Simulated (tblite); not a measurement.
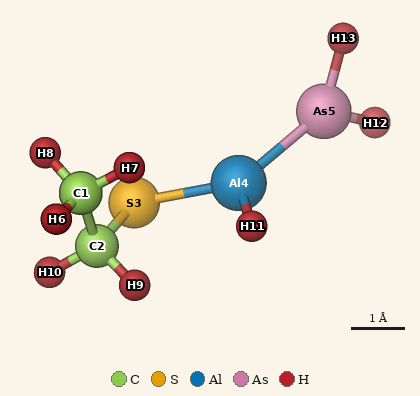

The starting structure (ball-and-stick view, seen at a tilt; atoms are numbered from 1 in the order of the input). Sticks mark near contacts.

# Run report: C2H8AlAsS, saddle-point search

C2H8AlAsS, computed with GFN2-xTB saddle search (eigenvector following) and harmonic vibrations, gas phase (tblite 0.8.0).

Input file
```
{"job": {"xc": "GFN2-xTB", "basis": "xTB", "kind": "saddle"}, "charge": 0, "multiplicity": 1}
C     -1.958466     0.135780    -0.882189
C     -1.742046    -0.347528     0.537530
S     -0.247032    -1.426260     0.657874
Al     1.222135     0.202884     0.490577
As     3.488366    -0.081031     0.143628
H     -2.871191     0.725795    -0.945493
H     -1.112466     0.756971    -1.197562
H     -2.039172    -0.707385    -1.563837
H     -1.614761     0.500551     1.217772
H     -2.569947    -0.965372     0.881138
H      0.589300     1.592145     0.711563
H      4.592209    -0.430469     1.055930
H      4.263071     0.043920    -1.106930
```

The first line tells a small driver script what to run in tblite; the rest is the geometry in Å.

Machine: 1 CPU thread, shared host.

Command:
```bash
OMP_NUM_THREADS=1 python <driver script> task.json out
```

Output
```
step      E/eV     max force
  0    -408.63510   0.0244
  1    -408.63763   0.0286
  2    -408.63896   0.0490
  3    -408.64001   0.0579
  4    -408.64058   0.0636
  5    -408.64073   0.0549
  6    -408.64149   0.0452
  7    -408.64167   0.0044
  8    -408.64172   0.0086
  9    -408.64173   0.0618
 10    -408.64183   0.0146
 11    -408.64195   0.0055
 12    -408.64203   0.0291
 13    -408.64201   0.0037
lowest wavenumbers (cm-1): -643.5 31.2 47.3 67.7 100.7 139.5
```

Trajectory as extended XYZ (Å, eV, eV/Å), 12 frames, from step=0 to step=13
```
13
Properties=species:S:1:pos:R:3:forces:R:3 step=0 energy=-408.63510
C    -1.9585    0.1358   -0.8822   -0.0140  -0.0120  -0.0050
C    -1.7420   -0.3475    0.5375    0.0050  -0.0030   0.0000
S    -0.2470   -1.4263    0.6579   -0.0010  -0.0050  -0.0070
Al    1.2221    0.2029    0.4906   -0.0150   0.0150  -0.0120
As    3.4884   -0.0810    0.1436   -0.0080  -0.0080   0.0040
H    -2.8712    0.7258   -0.9455   -0.0030   0.0150   0.0100
H    -1.1125    0.7570   -1.1976   -0.0170  -0.0070   0.0010
H    -2.0392   -0.7074   -1.5638    0.0090  -0.0110  -0.0190
H    -1.6148    0.5006    1.2178    0.0000  -0.0060   0.0110
H    -2.5699   -0.9654    0.8811   -0.0020   0.0150   0.0060
H     0.5893    1.5921    0.7116    0.0090   0.0060   0.0060
H     4.5922   -0.4305    1.0559    0.0170   0.0000   0.0110
H     4.2631    0.0439   -1.1069    0.0200   0.0010  -0.0060
13
Properties=species:S:1:pos:R:3:forces:R:3 step=1 energy=-408.63763
C    -1.9962    0.1307   -0.8796   -0.0030  -0.0010   0.0100
C    -1.7335   -0.3452    0.5357   -0.0040  -0.0020  -0.0100
S    -0.2323   -1.4200    0.6127   -0.0080   0.0030  -0.0060
Al    1.2373    0.2103    0.4564    0.0010   0.0070  -0.0060
As    3.5104   -0.0811    0.1539    0.0220  -0.0090  -0.0040
H    -2.9131    0.7173   -0.9163    0.0090   0.0010   0.0070
H    -1.1631    0.7544   -1.2227   -0.0200  -0.0090   0.0050
H    -2.0929   -0.7154   -1.5561    0.0020  -0.0010  -0.0010
H    -1.5854    0.5063    1.2083   -0.0010  -0.0070  -0.0040
H    -2.5500   -0.9613    0.9098    0.0140   0.0120  -0.0040
H     0.6062    1.6019    0.6668    0.0030   0.0020  -0.0010
H     4.5757   -0.4906    1.0916   -0.0120   0.0090  -0.0150
H     4.3370    0.0926   -1.0605   -0.0040  -0.0040   0.0280
13
Properties=species:S:1:pos:R:3:forces:R:3 step=2 energy=-408.63896
C    -2.0280    0.1425   -0.8754   -0.0110   0.0050   0.0340
C    -1.7238   -0.3549    0.5256    0.0000  -0.0020  -0.0350
S    -0.2169   -1.4273    0.5432   -0.0320   0.0330  -0.0040
Al    1.2504    0.2101    0.4386    0.0040  -0.0120  -0.0020
As    3.5296   -0.0797    0.1720   -0.0080   0.0070  -0.0020
H    -2.9488    0.7265   -0.8761    0.0430  -0.0230   0.0050
H    -1.2073    0.7743   -1.2319   -0.0240  -0.0080   0.0110
H    -2.1403   -0.6930   -1.5631   -0.0020   0.0050   0.0140
H    -1.5583    0.4868    1.2072    0.0020  -0.0100  -0.0160
H    -2.5289   -0.9775    0.9140    0.0230   0.0080  -0.0120
H     0.6156    1.6003    0.6474    0.0040   0.0000  -0.0020
H     4.5918   -0.4063    1.1430   -0.0010  -0.0020   0.0050
H     4.3647   -0.0018   -1.0446    0.0010  -0.0010   0.0030
13
Properties=species:S:1:pos:R:3:forces:R:3 step=3 energy=-408.64001
C    -2.0614    0.1409   -0.8676   -0.0020   0.0090   0.0420
C    -1.7152   -0.3544    0.5250   -0.0100  -0.0030  -0.0430
S    -0.2027   -1.4192    0.5021   -0.0400   0.0220  -0.0040
Al    1.2647    0.2166    0.3974    0.0220   0.0030  -0.0010
As    3.5494   -0.0819    0.1813    0.0060  -0.0040  -0.0020
H    -2.9855    0.7196   -0.8420    0.0520  -0.0250   0.0050
H    -1.2546    0.7772   -1.2473   -0.0340  -0.0170   0.0180
H    -2.1890   -0.6955   -1.5516    0.0020   0.0060   0.0180
H    -1.5345    0.4884    1.2014   -0.0010  -0.0090  -0.0200
H    -2.5064   -0.9809    0.9364    0.0350   0.0170  -0.0200
H     0.6292    1.6106    0.5784    0.0040  -0.0040  -0.0020
H     4.5677   -0.4656    1.1812   -0.0190   0.0060  -0.0140
H     4.4381    0.0442   -0.9947   -0.0150   0.0000   0.0220
13
Properties=species:S:1:pos:R:3:forces:R:3 step=4 energy=-408.64058
C    -2.0753    0.1330   -0.8638    0.0070   0.0020   0.0110
C    -1.7104   -0.3481    0.5272   -0.0080  -0.0010  -0.0130
S    -0.1984   -1.4105    0.4949   -0.0060   0.0020  -0.0020
Al    1.2715    0.2221    0.3754    0.0140   0.0080   0.0000
As    3.5573   -0.0845    0.1913    0.0360  -0.0100  -0.0100
H    -2.9983    0.7104   -0.8312    0.0120  -0.0030   0.0040
H    -1.2750    0.7667   -1.2594   -0.0180  -0.0110   0.0060
H    -2.2115   -0.7102   -1.5376    0.0050   0.0050   0.0090
H    -1.5219    0.5014    1.1927   -0.0040  -0.0060  -0.0110
H    -2.4944   -0.9724    0.9540    0.0200   0.0120  -0.0070
H     0.6369    1.6198    0.5296    0.0020  -0.0070   0.0000
H     4.5488   -0.5580    1.1826   -0.0320   0.0200  -0.0450
H     4.4706    0.1303   -0.9556   -0.0260  -0.0110   0.0570
13
Properties=species:S:1:pos:R:3:forces:R:3 step=5 energy=-408.64073
C    -2.1046    0.1335   -0.8609    0.0050   0.0070   0.0350
C    -1.6980   -0.3479    0.5200   -0.0150  -0.0040  -0.0340
S    -0.1858   -1.4102    0.4437   -0.0290   0.0250   0.0030
Al    1.2844    0.2245    0.3572    0.0100  -0.0110  -0.0020
As    3.5732   -0.0859    0.2178   -0.0510   0.0190  -0.0070
H    -3.0284    0.7095   -0.7995    0.0470  -0.0200  -0.0010
H    -1.3171    0.7683   -1.2803   -0.0330  -0.0190   0.0190
H    -2.2596   -0.7095   -1.5313    0.0070   0.0120   0.0240
H    -1.4904    0.5022    1.1801   -0.0060  -0.0140  -0.0240
H    -2.4698   -0.9720    0.9704    0.0350   0.0180  -0.0200
H     0.6462    1.6222    0.4915    0.0050  -0.0040   0.0030
H     4.5551   -0.5708    1.2047    0.0100  -0.0130   0.0220
H     4.4947    0.1361   -0.9135    0.0150   0.0020  -0.0170
13
Properties=species:S:1:pos:R:3:forces:R:3 step=7 energy=-408.64167
C    -2.1068    0.1245   -0.8565    0.0000   0.0000   0.0000
C    -1.6930   -0.3420    0.5248    0.0000   0.0000   0.0000
S    -0.1810   -1.4014    0.4519    0.0000  -0.0010   0.0000
Al    1.2838    0.2352    0.3353    0.0000   0.0010   0.0000
As    3.5699   -0.0806    0.1984    0.0030  -0.0030   0.0000
H    -3.0292    0.6999   -0.7965    0.0000   0.0000   0.0000
H    -1.3235    0.7559   -1.2858    0.0000   0.0000   0.0000
H    -2.2635   -0.7258   -1.5163    0.0000   0.0000   0.0000
H    -1.4846    0.5152    1.1743    0.0000   0.0000   0.0000
H    -2.4595   -0.9633    0.9847    0.0000   0.0000   0.0000
H     0.6437    1.6315    0.4685    0.0000   0.0000   0.0000
H     4.4990   -0.6551    1.1913   -0.0030   0.0010  -0.0030
H     4.5448    0.2060   -0.8741    0.0000   0.0010   0.0020
13
Properties=species:S:1:pos:R:3:forces:R:3 step=8 energy=-408.64172
C    -2.1070    0.1225   -0.8568    0.0000   0.0000   0.0000
C    -1.6921   -0.3406    0.5253    0.0000   0.0000   0.0000
S    -0.1800   -1.3997    0.4537    0.0000   0.0000   0.0000
Al    1.2838    0.2376    0.3343    0.0000   0.0000   0.0000
As    3.5696   -0.0791    0.1945    0.0080  -0.0030   0.0010
H    -3.0296    0.6978   -0.7976    0.0000   0.0000   0.0000
H    -1.3243    0.7532   -1.2881    0.0000   0.0000   0.0000
H    -2.2639   -0.7294   -1.5144    0.0000   0.0000   0.0000
H    -1.4835    0.5182    1.1726    0.0000   0.0000   0.0000
H    -2.4581   -0.9610    0.9873    0.0000   0.0000   0.0000
H     0.6431    1.6333    0.4712    0.0000   0.0000  -0.0010
H     4.4901   -0.6682    1.1873   -0.0040   0.0020  -0.0060
H     4.5521    0.2154   -0.8692   -0.0030   0.0000   0.0060
13
Properties=species:S:1:pos:R:3:forces:R:3 step=9 energy=-408.64173
C    -2.1203    0.1120   -0.8559    0.0060  -0.0010   0.0020
C    -1.6854   -0.3323    0.5265   -0.0060   0.0010  -0.0020
S    -0.1709   -1.3875    0.4482   -0.0030  -0.0020   0.0010
Al    1.2905    0.2505    0.3204    0.0030  -0.0010  -0.0010
As    3.5756   -0.0776    0.1984    0.0520  -0.0080   0.0080
H    -3.0444    0.6843   -0.7917    0.0010   0.0010   0.0010
H    -1.3457    0.7403   -1.3053   -0.0060  -0.0060   0.0040
H    -2.2825   -0.7488   -1.5007    0.0030   0.0040   0.0030
H    -1.4708    0.5354    1.1602   -0.0030  -0.0040  -0.0030
H    -2.4432   -0.9495    1.0067    0.0050   0.0060  -0.0040
H     0.6476    1.6463    0.4453    0.0000  -0.0010  -0.0020
H     4.4620   -0.7618    1.1661   -0.0270   0.0280  -0.0480
H     4.5875    0.2888   -0.8183   -0.0250  -0.0170   0.0410
13
Properties=species:S:1:pos:R:3:forces:R:3 step=10 energy=-408.64183
C    -2.1137    0.1189   -0.8558   -0.0010   0.0000   0.0000
C    -1.6892   -0.3376    0.5254    0.0000  -0.0010   0.0010
S    -0.1764   -1.3955    0.4488    0.0000   0.0000   0.0010
Al    1.2871    0.2417    0.3272    0.0000  -0.0010  -0.0010
As    3.5729   -0.0792    0.1989   -0.0090   0.0060  -0.0040
H    -3.0366    0.6932   -0.7930    0.0000   0.0000   0.0000
H    -1.3347    0.7486   -1.2950    0.0010   0.0010   0.0000
H    -2.2737   -0.7361   -1.5086    0.0000  -0.0010  -0.0010
H    -1.4773    0.5243    1.1675    0.0000   0.0010   0.0010
H    -2.4514   -0.9568    0.9952   -0.0010  -0.0010   0.0010
H     0.6456    1.6378    0.4557    0.0000   0.0000  -0.0010
H     4.4813   -0.7035    1.1789    0.0070  -0.0080   0.0100
H     4.5661    0.2442   -0.8452    0.0030   0.0030  -0.0060
13
Properties=species:S:1:pos:R:3:forces:R:3 step=11 energy=-408.64195
C    -2.1120    0.1156   -0.8552    0.0000   0.0000   0.0000
C    -1.6892   -0.3351    0.5286    0.0000   0.0000   0.0000
S    -0.1758   -1.3926    0.4584    0.0000   0.0010   0.0000
Al    1.2862    0.2447    0.3222    0.0000   0.0000   0.0000
As    3.5717   -0.0789    0.1969    0.0040   0.0000  -0.0010
H    -3.0349    0.6904   -0.7960    0.0000   0.0000   0.0000
H    -1.3322    0.7433   -1.2960    0.0000   0.0000   0.0000
H    -2.2714   -0.7422   -1.5046    0.0000   0.0000   0.0000
H    -1.4786    0.5295    1.1676    0.0000   0.0000   0.0000
H    -2.4517   -0.9527    0.9999    0.0000   0.0000   0.0000
H     0.6440    1.6411    0.4430    0.0000   0.0000  -0.0010
H     4.4700   -0.7390    1.1644   -0.0020   0.0010  -0.0030
H     4.5739    0.2760   -0.8292   -0.0020  -0.0010   0.0050
13
Properties=species:S:1:pos:R:3:forces:R:3 step=13 energy=-408.64201
C    -2.1125    0.1136   -0.8548    0.0000   0.0000   0.0000
C    -1.6886   -0.3335    0.5298    0.0000   0.0000   0.0000
S    -0.1748   -1.3906    0.4613    0.0000   0.0000   0.0000
Al    1.2865    0.2468    0.3192    0.0000   0.0000   0.0000
As    3.5718   -0.0786    0.1965    0.0030  -0.0010   0.0000
H    -3.0354    0.6883   -0.7964    0.0000   0.0000   0.0000
H    -1.3331    0.7404   -1.2977    0.0000   0.0000   0.0000
H    -2.2721   -0.7458   -1.5019    0.0000   0.0000   0.0000
H    -1.4780    0.5326    1.1666    0.0000   0.0000   0.0000
H    -2.4506   -0.9504    1.0031    0.0000   0.0000   0.0000
H     0.6436    1.6432    0.4357    0.0000   0.0000   0.0000
H     4.4634   -0.7588    1.1562   -0.0020   0.0010  -0.0030
H     4.5798    0.2929   -0.8178   -0.0020   0.0000   0.0030
```

Key numbers

- outcome: converged
- total energy: −408.6420 eV
- point group: C1
- wall time: 3.8 s
- peak memory: 0.2 GiB

Hardware: one thread of Arm Neoverse V2. The machine was shared with other jobs.
